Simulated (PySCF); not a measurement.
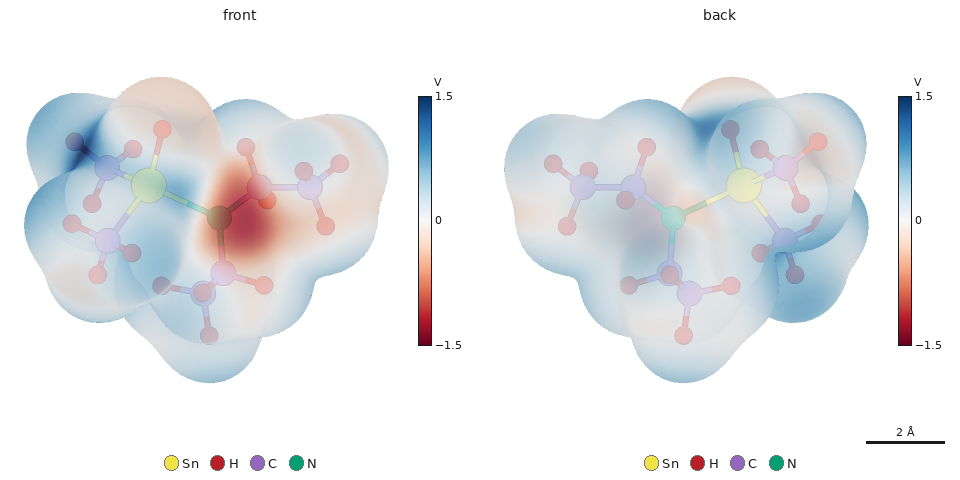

Figure. C6H17NSn (SnHMe2(NEt2)). The molecular electrostatic potential painted on the density surface at 0.002 e/bohr³, seen from the front and from behind; red is negative and blue positive.

Geometry: PBE0-D3(BJ)/def2-SVP; core potentials replace the inner electrons of Sn.

All numbers below come from CAM-B3LYP/def2-SVPD, SCF density, gas phase, scalar-relativistic core potentials on the heavy atoms (PySCF 2.14.0).

```xyz
25

Sn    0.6993    1.2558    0.7861
H     0.7143    1.3217    2.5065
C     2.7104    1.0208    0.0406
H     3.3829    1.7535    0.5107
H     2.7244    1.1698   -1.0486
H     3.0788    0.0091    0.2632
C    -0.2636    2.9558   -0.1035
H     0.2164    3.8851    0.2351
H    -1.3240    2.9784    0.1846
H    -0.1914    2.9025   -1.1993
N    -0.4792   -0.3554    0.3262
C    -1.1663   -0.3945   -0.9435
C    -0.2849   -0.7046   -2.1515
C    -0.2141   -1.6353    0.9457
C    -1.4309   -2.2335    1.6425
H    -1.6765    0.5710   -1.1109
H    -1.9826   -1.1401   -0.8935
H     0.4762    0.0804   -2.2953
H     0.2473   -1.6603   -2.0236
H    -0.8768   -0.7711   -3.0787
H     0.1859   -2.3716    0.2159
H     0.5885   -1.5162    1.6954
H    -1.7863   -1.5597    2.4371
H    -2.2639   -2.3861    0.9386
H    -1.1936   -3.2117    2.0908
```

**Where is the surface potential most negative and most positive?**

The most negative region (about −1.1 V, or −25 kcal/mol for a unit charge) lies over N11, the most positive (about +1.4 V, or +32 kcal/mol for a unit charge) over Sn1. N11 is a likely acceptor of a hydrogen bond.

The TDDFT CAM-B3LYP/def2-SVPD run behind this (25 atoms in its input) took 2.3 min of wall time on one thread of Arm Neoverse V2, with a peak memory of 1.8 GiB. The host was shared with other jobs, which can slow a run.
